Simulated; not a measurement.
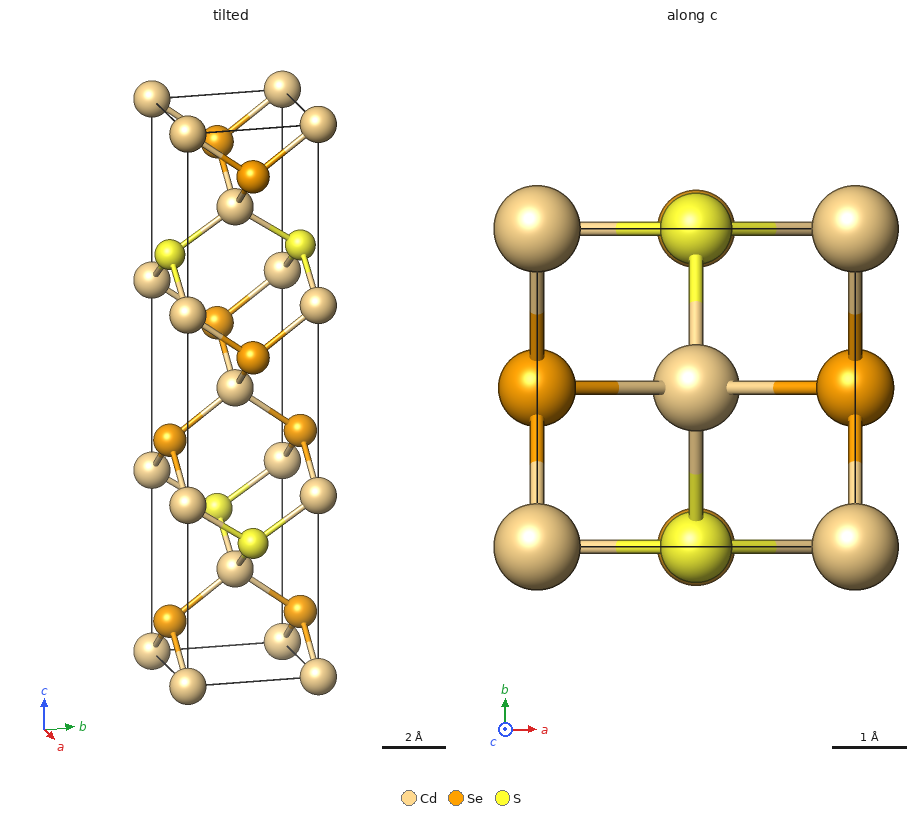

Shown here is a ball-and-stick view of the crystal, taken slightly off an axis and along the c axis. The conventional unit cell is drawn as a box.

Cd$_{3}$Se$_{2}$S, space group I-4m2 (No. 119), a = 4.319 Å, b = 4.319 Å, c = 18.300 Å, α = 90.00°, β = 90.00°, γ = 90.00°. Its origin is a structure type filled with these elements by a generator (whether the compound takes this form wasn't checked). Earlier steps of the study, as a rule a relaxation of our own, may have changed the cell and positions, so they can lie some per cent off the listed ones. It was the input of a calculation with the program.

This one geometry was computed with an electronic-structure code (DFT, plane waves, PAW) at three levels of theory: r2SCAN, LDA and PBE.

Which level gives the highest pressure at this volume, and what does that say about its equilibrium volume?

Highest: PBE (0.0 GPa), which points to the largest equilibrium volume. Lowest, with the smallest volume: LDA (-4.5 GPa). Levels within 0.5 GPa of each other can't be told apart.

How does the band gap change with the level of theory?

LDA: a gap of 0.36 eV, direct; PBE: a gap of 0.63 eV, direct; r2SCAN: a gap of 1.09 eV, direct.

Collect the results in a table.

| level | cutoff (eV) | k-mesh of the run's cell | gap (eV) | pressure (GPa) |
| --- | --- | --- | --- | --- |
| r2SCAN | 500 | 10×10×10 | 1.09 | -1.5 |
| LDA | 420 | 10×10×10 | 0.36 | -4.5 |
| PBE | 420 | 10×10×10 | 0.63 | 0.0 |

Gaps are taken on the k-mesh, the band path or extra points of each run.

Wall-clock times with 6 atoms in the input: LDA single point, 13 min; PBE single point, 14 min; r2SCAN single point, 19 min. They ran on one thread of Intel Xeon at 2.5 GHz (Skylake/Cascade Lake). Launch command: `dft run input.yaml --threads 1 --pin off --max-ram 2560MiB --backend cpu --events-out ev --progress --plain --runs-dir out`. Each time covers all that its run computed. The hosts were shared, and the program was a development build.
